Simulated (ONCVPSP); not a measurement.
## Pseudopotential generation, with input and output: Hg

System: mercury (Hg, Z = 80), core [Xe] 4f14, reference valence 5d10 6s1.5 (an ion of charge +0.5), valence charge 12.
Method: ONCV potential, PBE, scalar-relativistic, made with ONCVPSP 4.0.1.

### Input file
```
# ATOM AND REFERENCE CONFIGURATION
# atsym  z   nc   nv     iexc    psfile
  Hg 80.00   12    2        4      upf
#
#   n    l    f
    1    0    2.00
    2    0    2.00
    2    1    6.00
    3    0    2.00
    3    1    6.00
    3    2   10.00
    4    0    2.00
    4    1    6.00
    4    2   10.00
    4    3   14.00
    5    0    2.00
    5    1    6.00
    5    2   10.00
    6    0    1.50
#
# PSEUDOPOTENTIAL AND OPTIMIZATION
# lmax
    2
#
#   l,   rc,      ep,       ncon, nbas, qcut
    0    2.30    0.00    4    8    3.30
    1    2.35    0.02    4    8    3.50
    2    1.55    0.00    4    9    7.30
#
# LOCAL POTENTIAL
# lloc, lpopt,  rc(5),   dvloc0
    4    5    1.25   -1.00
#
# VANDERBILT-KLEINMAN-BYLANDER PROJECTORs
# l, nproj, debl
    0    2    2.80
    1    2    0.50
    2    2    1.20
#
# MODEL CORE CHARGE
# icmod, fcfact, rcfact
    4    0.65    0.00
#
# LOG DERIVATIVE ANALYSIS
# epsh1, epsh2, depsh
   -2.00    5.00    0.02
#
# OUTPUT GRID
# rlmax, drl
    6.00    0.01
#
# TEST CONFIGURATIONS
# ncnf
    4
# nvcnf
#   n    l    f
    2
    5    2   10.00
    6    0    2.00
#
    2
    5    2   10.00
    6    0    1.00
#
    2
    5    2   10.00
    6    0    0.00
#
    2
    5    2    8.00
    6    0    0.00
#
```

Hardware: 1 CPU thread, shared host.

Launched with:
```bash
oncvpsp.x < Hg.dat > Hg.out
```

### Output (extracts)
```
ONCVPSP  (Optimized Norm-Conservinng Vanderbilt PSeudopotential)
scalar-relativistic version 4.0.1

#   n    l    f        energy (Ha)
    1    0    2.00    -3.0572711E+03
    2    0    2.00    -5.4196793E+02
    2    1    6.00    -4.6728152E+02
    3    0    2.00    -1.2873269E+02
    3    1    6.00    -1.0715937E+02
    3    2   10.00    -8.4489499E+01
    4    0    2.00    -2.8430195E+01
    4    1    6.00    -2.1359085E+01
    4    2   10.00    -1.2976636E+01
    4    3   14.00    -3.6843515E+00
    5    0    2.00    -4.5043508E+00
    5    1    6.00    -2.6062908E+00
    5    2   10.00    -5.2234754E-01
    6    0    1.50    -3.9158676E-01

Reference configufation results
  iterations    25
  all-electron total energy (Ha)   -1.96225514D+04

Begin loop to  construct optimized pseudo wave functions
and semi-local pseudopoentials for all angular momenta

   Wellstate for l =  0  n =  8
     eigenvalue =   2.4084
     asymptotic potential =   2.9084
     half-point radius =  3.7987

Calculating optimized projector #   1

 for l=   0

    Fraction of norm inside rc  0.424597
    Optimizing pswf for qcut=   3.30 a_B^-1,  ecut=   5.45 Ha
    Residual kinetic energy error=  5.76D-04 Ha
 ERROR pspot:  first pseudo wave function has node,          program will stop
 ERROR pspot: try changing psp parameters for this l
```

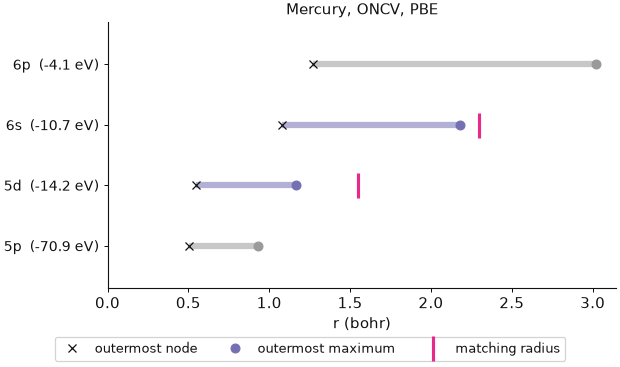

Outer shells of the all-electron reference atom: each bar runs from the outermost node (or the nucleus) to the outermost maximum of u(r); the tick is the radius chosen for the pseudo-wave. Shells without a tick have no pseudo-wave of their own. Levels, nodes and maxima are from ld1.x, scalar-relativistic.

- Radii against the shells: 5d: 1.55 bohr, outside the maximum; 6s: 2.30 bohr, outside the maximum.

### What the run reported

| quantity | value |
| --- | --- |
| outcome | ended with an error |

### What went wrong

The generator stopped with the message “ERROR pspot: first pseudo wave function has node, program will stop”. In words: the optimised pseudo-wave of the first projector has a node, so the radial equation cannot be inverted for a potential. It was at work on the s channel when it stopped.

Cost: the ONCVPSP run behind this lasted 0.4 s of wall time on one thread (processor not recorded).
